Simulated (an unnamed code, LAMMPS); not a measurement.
# Convergence of a linear-scaling basis for 33Li2O-67Al2O3 (mol %) with crystalline order left by the classical run (65 atoms), part 4 of 4

Wanted: errors and times of a linear-scaling basis for 33Li2O-67Al2O3 (mol %) with crystalline order left by the classical run (65 atoms). A setting counts as converged where the r.m.s. difference of forces stays under 1 % of the r.m.s. force.

unnamed code; Kohn-Sham DFT, PBE, PAW (set soft_2), plane waves.

The cell: 10 Li, 20 Al and 35 O. The quench rate of 50 K/ps far exceeds what a furnace or splat quench reaches. The network of bonds at the start is that of the classical potential that made the cell. The Brillouin zone is sampled at Γ only, in a cell whose shortest periodic width is 8 Å.

So far. Step 12 (Another try, on a changed input): The fault in the input: a moment without spin polarisation (crystal.atoms[0].spin = 2.0). The fix is to switch spin polarisation on, or take the moment out. Step 13 (With basis.ecutrho_ratio = 9): Forces differ from the reference by 0.008 meV/Å r.m.s., 9.0e-4 % of their size, well within a tolerance of 1 %.

### 16. Local order

Bonds and neighbours are counted at the geometry of the runs.

Density 3.43 g/cm³, 8.715 Å³ an atom.

Pair distribution functions g(r), in bins of 0.2 Å:

| r (Å) | total | O-O | O-Al | O-Li | Al-Al | Al-Li | Li-Li |
| --- | --- | --- | --- | --- | --- | --- | --- |
| 1.60 | 0.04 | 0.00 | 0.12 | 0.00 | 0.00 | 0.00 | 0.00 |
| 1.80 | 2.06 | 0.00 | 5.28 | 1.70 | 0.00 | 0.00 | 1.28 |
| 2.00 | 2.08 | 0.00 | 4.04 | 4.47 | 0.00 | 0.00 | 0.00 |
| 2.20 | 0.43 | 0.00 | 0.48 | 1.48 | 0.00 | 0.25 | 0.00 |
| 2.40 | 0.28 | 0.24 | 0.17 | 0.69 | 0.00 | 0.20 | 0.77 |
| 2.60 | 1.05 | 2.79 | 0.00 | 0.00 | 0.16 | 1.95 | 1.92 |
| 2.80 | 1.98 | 4.14 | 0.00 | 0.00 | 4.00 | 3.92 | 1.17 |
| 3.00 | 1.08 | 1.94 | 0.04 | 0.29 | 2.02 | 2.54 | 1.05 |
| 3.20 | 0.75 | 0.30 | 0.56 | 0.94 | 1.77 | 1.33 | 1.30 |
| 3.40 | 1.19 | 0.13 | 2.17 | 1.78 | 0.99 | 0.59 | 0.00 |
| 3.60 | 0.93 | 0.28 | 1.62 | 1.45 | 0.26 | 0.36 | 0.71 |
| 3.80 | 0.39 | 0.81 | 0.07 | 0.22 | 0.53 | 0.47 | 0.00 |
| 4.00 | 0.49 | 0.76 | 0.12 | 0.44 | 0.63 | 0.70 | 1.39 |

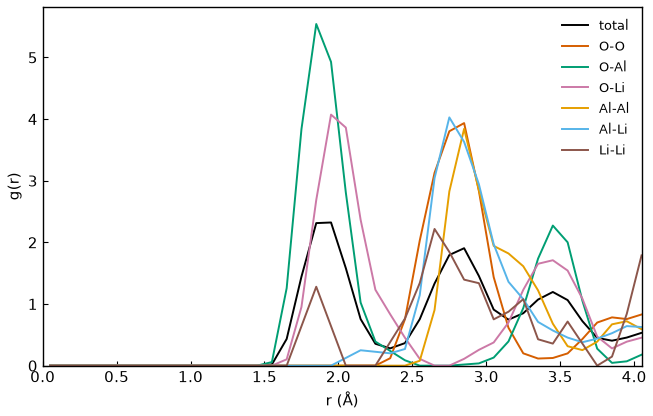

Pair distribution functions, lightly smoothed.

Bonds by pair of elements; cutoffs follow the first minimum of g(r), held within bounds set by covalent radii, and pairs that aren't listed don't count as bonded:

| pair A-B | cutoff (Å) | bonds | mean length (Å) | spread (Å) | shortest (Å) | B about A | A about B |
| --- | --- | --- | --- | --- | --- | --- | --- |
| O-Al | 2.49 | 114 | 1.92 | 0.14 | 1.70 | 3.26 | 5.7 |
| O-Li | 2.58 | 54 | 2.06 | 0.16 | 1.79 | 1.54 | 5.4 |

How many atoms have how many bonded neighbours:

| element | mean | 4 | 5 | 6 |
| --- | --- | --- | --- | --- |
| Al | 5.7 | 3 | 0 | 17 |
| Li | 5.4 | 1 | 4 | 5 |
| O | 4.8 | 12 | 18 | 5 |

Oxygen atoms by the number of network formers (Si, P, Ge, B, Al, As, Ga) bound to them:

| network formers bound to O | O atoms | per cent |
| --- | --- | --- |
| 0 | 0 | 0 |
| 1 | 0 | 0 |
| 2 | 4 | 11.4 |
| 3 | 20 | 57.1 |
| 4 | 9 | 25.7 |
| 5 | 2 | 5.7 |

Network units: each former by its oxygen neighbours and how many of them bridge to another former:

| former | O neighbours | bridging O | atoms |
| --- | --- | --- | --- |
| Al | 4 | 4 | 3 |
| Al | 6 | 6 | 17 |

First main peaks of g(r), for some of the pairs, lie near 2.8 Å (O-O), 1.9 Å (O-Al), 2.0 Å (O-Li), 2.8 Å (Al-Al) and 2.8 Å (Al-Li). By these cutoffs 85 % of Al atoms have 6, 50 % of Li atoms have 6 and 51 % of O atoms have 5 bonded neighbours. 11 % of the oxygens bridge two formers (Al) and 0 % are non-bridging; 57 % join three; 26 % join four; 6 % join five. The commonest Al unit has 6 oxygens, 6 of them shared with other formers (17 of 20 atoms).

A closer look about Li10, which has 4 bonded neighbours where the commonest count for Li is 6: 13 atoms, nearest first, numbered in the order of the input, with positions taken from that point.

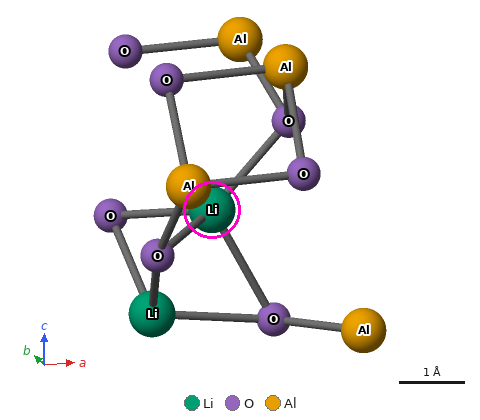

The atoms of the table, within 3.1 Å (arrows a, b, c point along x, y, z); some may hide others; the central atom is ringed.

| atom | x | y | z | distance (Å) | bonds | Löwdin charge (e) | Fx | Fy | Fz (eV/Å) |
| --- | --- | --- | --- | --- | --- | --- | --- | --- | --- |
| Li10 | 0.00 | 0.00 | 0.00 | 0.00 | 4 | 0.82 | 0.23 | 0.13 | 0.65 |
| O36 | 1.23 | -0.01 | 1.36 | 1.83 | 4 | -0.90 | -1.07 | 0.81 | -1.19 |
| Li6 | -0.95 | 0.03 | -1.62 | 1.88 | 5 | 0.81 | -0.62 | 0.41 | -0.51 |
| O63 | -1.22 | -1.45 | -0.37 | 1.93 | 5 | -1.01 | -0.04 | 0.76 | -1.10 |
| O41 | -1.24 | 1.59 | -0.36 | 2.05 | 5 | -0.90 | 0.55 | -0.41 | -0.88 |
| O44 | 1.01 | 0.07 | -1.81 | 2.07 | 5 | -0.95 | 0.80 | -0.97 | 0.83 |
| Al20 | 0.80 | 1.45 | 2.37 | 2.89 | 6 | 1.24 | 0.72 | 1.03 | 1.02 |
| O55 | -1.00 | 1.61 | 2.24 | 2.93 | 4 | -0.85 | -0.15 | -1.08 | 0.59 |
| Al17 | 0.87 | -1.30 | 2.50 | 2.95 | 6 | 1.22 | -0.69 | -1.90 | 1.19 |
| O42 | 0.83 | -2.65 | 1.08 | 2.98 | 5 | -0.89 | 0.49 | -0.71 | -1.01 |
| O45 | -1.07 | -1.44 | 2.42 | 3.01 | 4 | -0.87 | 0.57 | 0.72 | 0.87 |
| Al19 | 2.09 | -1.39 | -1.74 | 3.06 | 4 | 1.25 | -1.51 | -0.73 | -0.33 |
| Al25 | -1.03 | -2.71 | 0.98 | 3.06 | 6 | 1.23 | -0.54 | 1.68 | 0.53 |

The column of bonds counts only the pairs O-Al within 2.49 Å, O-Li within 2.58 Å; other neighbours, such as metal atoms beside each other in a compound, aren't counted, and periodic images can show an atom twice.

### 17. Outcome

- free energy per atom: -503.7347 eV/atom
- pressure: 7.281 GPa
- r.m.s. force component: 0.8297 eV/Å
- gap (highest filled to lowest empty level): 4.283 eV
- wall time of the 9 DFT runs: 27 min

In words: Against plane waves at 420 eV, the forces differ by 0.78 meV/Å (0.094 %) with support functions medium. At 65 atoms the fastest of the runs at a preset level, support functions low, takes roughly 11 times the time of plane waves (whose run also made extra analyses, so the like-for-like ratio is larger), in 11 SCF cycles against 9. Differences between support functions and plane waves include what basis error the plane-wave run still has. The force difference hardly changes among these support-function runs, which points to the basis of the plane-wave reference as its main source. As the radius goes from 3.19 to 3.95 Å, the force difference goes from 0.79 to 0.78 meV/Å, and the time from 1.7 min to 3.4 min.

Between filled and empty levels lie 4.28 eV (at Γ alone); a semilocal functional tends to put such gaps too low. In a disordered cell it changes from sample to sample, and tail or defect levels can set it. With the cutoffs above, 85 % of Al atoms have 6, 50 % of Li atoms have 6 and 51 % of O atoms have 5 bonded neighbours. 11 % of the oxygens bridge two formers (Al) and 0 % are non-bridging; 57 % join three; 26 % join four; 6 % join five.

**Limits.** The force components of 0.83 eV/Å r.m.s. hold both thermal displacement and the mismatch between the potential that made the cell and DFT. The stress is far from hydrostatic: its diagonal is 0.2, 10.3, 11.3 GPa, compression counted positive. The pressure of 7.3 GPa is that of one thermal frame, in which the classical model's bond lengths enter as well as the volume, without the kinetic term.

Wall times in the study that this comes from, which may hold more runs than are used here (Li2Al4O7, 65 atoms), on shared hosts:

| program | run | level | k-mesh | cutoff | hardware | runs | wall time |
| --- | --- | --- | --- | --- | --- | --- | --- |
| unnamed code | SCF and DOS | PBE | 1×1×1 | 420 eV | 4 threads of Arm Neoverse N1 | 2 | 8.9 to 11 s each |
| unnamed code | SCF | PBE, low-accuracy support functions | 1×1×1 | 420 eV | 4 threads of Arm Neoverse N1 | 1 | 1.7 min |
| unnamed code | SCF | PBE, medium-accuracy support functions | 1×1×1 | 464 eV | 4 threads of Arm Neoverse N1 | 5 | 1.7 to 3.4 min each |
| unnamed code | SCF | PBE, high-accuracy support functions | 1×1×1 | 631 eV | 4 threads of Arm Neoverse N1 | 1 | 13 min |

[Hosts, paths, dates, database ids (printed as entryN), source tags and the programs' standing remarks are cut or masked in the printed files.]
